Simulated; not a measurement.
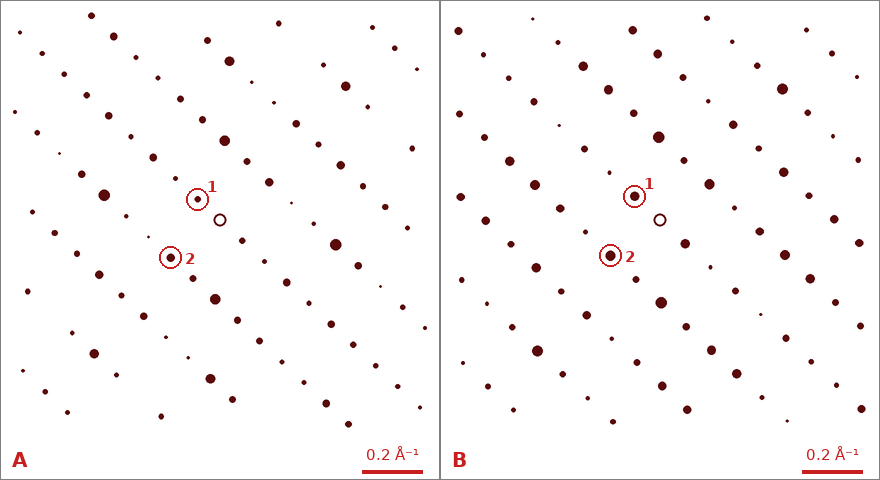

Kinematic electron diffraction patterns (120 kV, B = 0.5 Å², same scale) along [010] of the run's own cell, for the start and the end of one relaxation of K4BiP2 with DFT, PAW plane waves, r2scan. k mesh 6×6×6. The start is a generated model structure, and the relaxation ends in the nearest stationary point of its symmetry, not necessarily the ground state. Spot 1 is 0 0 -1 and spot 2 is -1 0 0 in both.

Start structure:

```
CELL_PARAMETERS angstrom
5.74789 0.00000 0.00000
-2.87394 4.97782 0.00000
0.00000 -3.31854 8.61703
ATOMIC_POSITIONS crystal
P 0.07885 0.15770 0.23655
P 0.92115 0.84230 0.76345
K 0.37662 0.75324 0.12986
K 0.62338 0.24676 0.87014
K 0.20862 0.41724 0.62586
K 0.79138 0.58276 0.37414
Bi 0.00000 0.00000 0.00000
```

Q: Which pattern belongs to the start structure, and which to the relaxed one?

A: B is the start: its cell gives d(1) = 8.617 Å, d(2) = 4.888 Å and an angle of 79.1°. A is the relaxed structure, with d(1) = 9.769 Å (+13.4 %), d(2) = 4.797 Å (-1.9 %) and 80.6°.

Q: Name reflections whose intensity changes strongly on relaxation.

A: 1 0 2 goes from 27 to 1 % of the strongest spot; 1 0 5 goes from 12 to 0.059 % of the strongest spot; 1 0 -5 goes from 40 to 2.5 % of the strongest spot.

Q: Summarise the relaxation behind the change.

A: The volume changed by +8.2 % to 38.10 Å³ an atom; with the mean shift removed, the atoms moved by up to 0.47 Å relative to the cell; the space group stayed R-3m (No. 166); the free energy fell by 850 meV an atom. Relaxed cell: a = 5.614 Å, b = 5.614 Å, c = 10.293 Å, α = 105.83°, β = 90.00°, γ = 120.00°.

Run time: the run behind this (7 atoms in its input) needed 2.7 min (wall time) on 2 threads of Intel Xeon 6975P-C (Granite Rapids). The command was `dft run input.yaml --threads 2 --pin off --max-ram 3584MiB --backend cpu --events-out ev --progress --plain --runs-dir out`. The host was shared, so the time is rough. The program was a development build.
